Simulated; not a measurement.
**Two runs on CH4FNOS**

System: CH4FNOS.
Method of the first run: RKS PBE-D4/STO-3G.

The geometry comes from this level: PBE0-D4/def2-TZVP. Text and figures count atoms from 1; the logs count them from 0 in places.

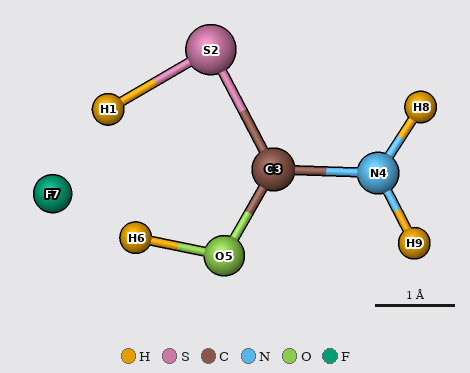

Fig. 1: The structure as given in the input (ball-and-stick view, seen on its broad side; atoms are numbered from 1 in the order of the input). Bond lengths as drawn: C–N 1.33 Å, C–O 1.27 Å, C–S 1.72 Å, H–N 1.00 to 1.01 Å, H–O 1.15 Å and H–S 1.51 Å.

**The input, the first run**
```yaml
crystal:
  periodic: [false, false, false]
  atoms:
    - {symbol: H, position_ang: [-1.846054, -0.197676, 0.507728]}
    - {symbol: S, position_ang: [-1.208009, 1.067984, -0.026093]}
    - {symbol: C, position_ang: [0.266367, 0.182231, -0.119330]}
    - {symbol: N, position_ang: [1.363673, 0.787784, -0.567197]}
    - {symbol: O, position_ang: [0.361762, -1.034699, 0.221646]}
    - {symbol: H, position_ang: [-0.671863, -1.388703, 0.578903]}
    - {symbol: F, position_ang: [-1.828601, -1.433520, 0.873524]}
    - {symbol: H, position_ang: [1.340476, 1.750118, -0.849435]}
    - {symbol: H, position_ang: [2.222249, 0.266481, -0.619745]}
basis:
  gaussian: {orbitals: STO-3G}
hamiltonian: {xc: pbe, dispersion: d4}
```

Launched with:
```bash
dft run in.yaml --threads 4 --pin off --events-out ev --progress --plain --max-ram 9574MiB
```

Hardware: 4 threads of Arm Neoverse V1, 23 GiB of memory available, shared host.

**Output (the first run)**
```
Functional definition: PBE
  parameter kappa = 0.804
  parameter beta = 0.06672455060314922
  exchange = pbe_x(kappa = kappa, mu = beta*pi^2/3)
  correlation = pbe_c(beta = beta)
439 factors; integrals over basis functions are off by at most 3.7e-5 eV
mean field evaluation 1: about -17955.7474 eV, gradient 2.4e1 eV
mean field evaluation 2: about -17951.6417 eV, gradient 4.6e1 eV
mean field evaluation 4: about -17957.4495 eV, gradient 3.2e0 eV
mean field evaluation 8: about -17957.4020 eV, gradient 1.8e-1 eV
mean field -17957.40209631 eV, -659.9223550750 hartree, gradient 1.1e-5 eV, S^2 0.000000; 0 other end points of the search recorded, 0 dependent functions left out
reference -17957.40211608 eV, -659.9223558017 hartree; 25, 25 occupied and 8, 8 virtual orbitals, 439 factors
Total energy: -17957.57531385 eV, -659.9287207021 hartree
```

The input of the second run differs as follows (lines with − go, lines with + come):
```diff
-    - {symbol: H, position_ang: [-1.846054, -0.197676, 0.507728]}
-    - {symbol: S, position_ang: [-1.208009, 1.067984, -0.026093]}
-    - {symbol: C, position_ang: [0.266367, 0.182231, -0.119330]}
-    - {symbol: N, position_ang: [1.363673, 0.787784, -0.567197]}
-    - {symbol: O, position_ang: [0.361762, -1.034699, 0.221646]}
-    - {symbol: H, position_ang: [-0.671863, -1.388703, 0.578903]}
-    - {symbol: F, position_ang: [-1.828601, -1.433520, 0.873524]}
-    - {symbol: H, position_ang: [1.340476, 1.750118, -0.849435]}
-    - {symbol: H, position_ang: [2.222249, 0.266481, -0.619745]}
+    - {symbol: H, position_ang: [-1.886747, 0.140218, 0.416404]}
+    - {symbol: S, position_ang: [-1.139114, 1.153023, -0.068544]}
+    - {symbol: C, position_ang: [0.338453, 0.172914, -0.133926]}
+    - {symbol: N, position_ang: [1.407577, 0.841279, -0.593755]}
+    - {symbol: O, position_ang: [0.401160, -0.999917, 0.202115]}
+    - {symbol: H, position_ang: [-0.928537, -1.642608, 0.717594]}
+    - {symbol: F, position_ang: [-1.831461, -1.819205, 0.989817]}
+    - {symbol: H, position_ang: [1.356323, 1.804424, -0.870245]}
+    - {symbol: H, position_ang: [2.282346, 0.349871, -0.659459]}
```

What does this change do to the results?

With the same method and basis, the second run lies 26.0 kcal/mol higher.

**Output (the second run)**
```
Functional definition: PBE
  parameter kappa = 0.804
  parameter beta = 0.06672455060314922
  exchange = pbe_x(kappa = kappa, mu = beta*pi^2/3)
  correlation = pbe_c(beta = beta)
436 factors; integrals over basis functions are off by at most 3.6e-5 eV
mean field evaluation 1: about -17954.1241 eV, gradient 2.7e1 eV
mean field evaluation 2: about -17938.7666 eV, gradient 8.6e1 eV
mean field evaluation 4: about -17956.2810 eV, gradient 4.9e0 eV
mean field evaluation 8: about -17956.2796 eV, gradient 4.5e-2 eV
mean field -17956.27961024 eV, -659.8811044729 hartree, gradient 2.1e-5 eV, S^2 0.000000; 0 other end points of the search recorded, 0 dependent functions left out
reference -17956.27963026 eV, -659.8811052086 hartree; 25, 25 occupied and 8, 8 virtual orbitals, 436 factors
Total energy: -17956.44816306 eV, -659.8872986747 hartree
```

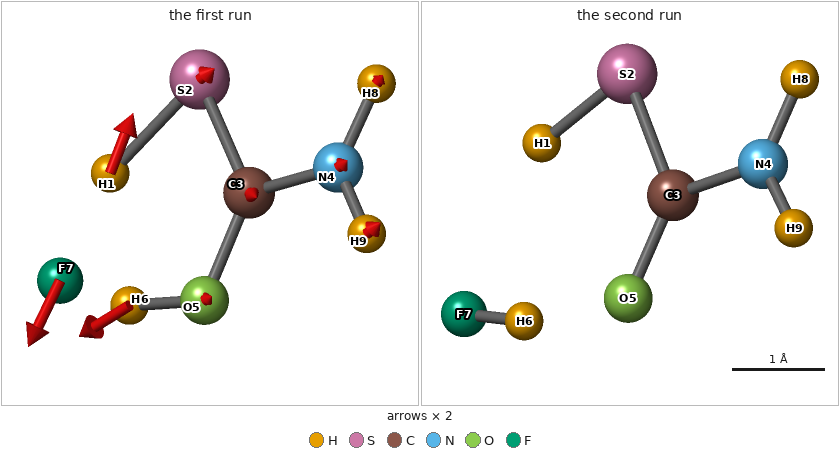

Fig. 2: The two input geometries at one scale (ball-and-stick view, seen at a tilt). The red arrows on the first give the shifts of the atoms after the best rigid fit, magnified 2 times. F7 moves most after the best rigid fit: 0.40 Å. By element the largest moves are F 0.40 Å, H 0.39 Å, S 0.12 Å, N 0.07 Å, C 0.07 Å, O 0.06 Å. Among the contacts that change: O5–H6 1.149 → 1.564 Å, H6–F7 1.195 → 0.959 Å, H1–S2 1.515 → 1.349 Å, S2–C3 1.723 → 1.774 Å.

**The two runs side by side**

| quantity | the first run | the second run |
| --- | --- | --- |
| outcome | converged | converged |
| total energy (hartree) | −659.928721 | −659.887299 |
| basis functions | 33 | 33 |

Cost: of two timed runs behind this (PBE-D4/STO-3G; inputs of 9 atoms), the shorter took 0.4 s of wall time and the longer 0.45 s, on 4 threads of Arm Neoverse V1. The machines were shared, so the times are rough. The program was a development build.
